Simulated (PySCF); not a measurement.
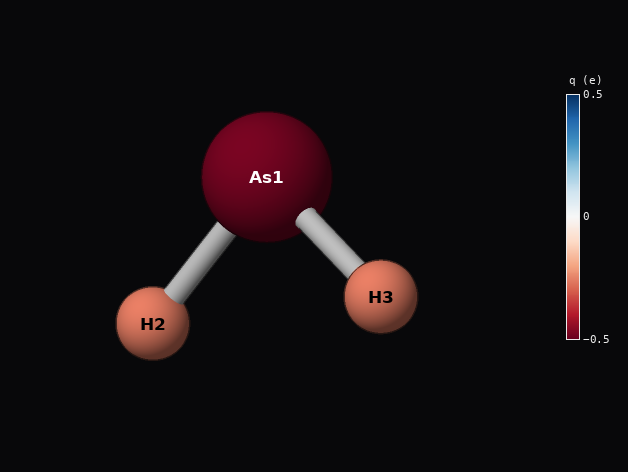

Atoms are coloured by their atomic polar tensor charges. The species has charge −1 and is a spin singlet. The computed structure is the end point of a PBE0/def2-TZVPD optimisation. Properties computed with RKS-based PBE0, As def2-TZVPD, H def2-TZVPD; non-relativistic; density fitting (PySCF 2.14.0).

List the atomic polar tensor charges.

| atom | value (e) |
| --- | --- |
| As1 | −0.48 |
| H2 | −0.26 |
| H3 | −0.26 |

Run time: the PySCF run behind this (3 atoms in its input) took 6.4 s of wall time on 2 threads of Arm Neoverse V2. The host was shared with other jobs, which can slow a run.
